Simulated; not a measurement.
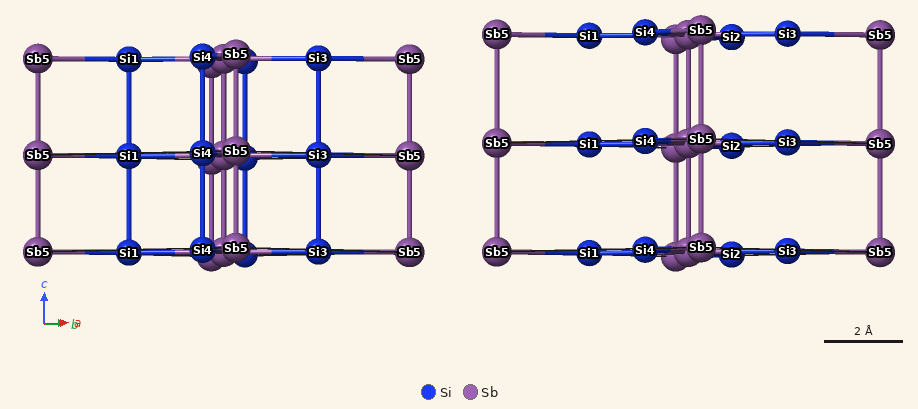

Two geometries of solid Si$_{2}$Sb (a generated structure, set up in P4/mbm) (coarse preliminary run), drawn at one scale. One is the start of a relaxation, the other its converged end. A ball-and-stick model of the cell of the calculation, repeated 1 × 1 × 2 with one cell outlined, seen from a free direction.

Level of theory: DFT PBE, scalar-relativistic, plane waves, PAW. Set-up: plane-wave cutoff 420 eV; k-point mesh 4 × 4 × 8; occupations gaussian; smearing width 0.1 eV; no spin polarisation; cell and atoms relaxed; force threshold 0.04 eV/Å; at most 70 steps.

### Which one is relaxed?

The right one is the relaxed one. The largest moves relative to the cell, 0.55 Å, are those of Si atoms. Sb stays in place. Cell: a = b 6.771 → 6.981 Å (+3.1 %), c 2.483 → 2.794 Å (+12.5 %). Volume +19.6 %. Near-neighbour distances that change, for instance: Si–Si 3.386 → 2.382 Å, Sb–Sb 2.483 → 2.794 Å, Si–Si 2.483 → 2.794 Å, Sb–Si 2.494 → 2.779 Å. Bond angles that change, for instance: Sb–Si–Sb 147.4° → 125.3°. The space group stays P4/mbm (No. 127). Over 5 accepted moves (7 points after the start) the energy falls by 4.935 eV per cell of the calculation. Largest force component: 1.1 eV/Å at the start, 0.0076 eV/Å at the end. The pressure goes from 29.02 to 0.11 GPa. The line search rejected the trial step at point 4 of the run. The SCF was repeated once at an unchanged geometry on a basis and grid sized afresh for the cell, which shifted the energy by 10.9 meV per cell of the calculation at most.

The PBE cell relaxation behind this (6 atoms in its input) needed 47 s of wall time on one thread of Intel Xeon Platinum 8375C (Ice Lake), with a peak memory of 0.5 GiB. The command was `dft run input.yaml --threads 1 --pin off --max-ram 2560MiB --backend cpu --events-out ev --progress --plain --runs-dir out`. The host was shared, so the time is rough. The program was a development build.
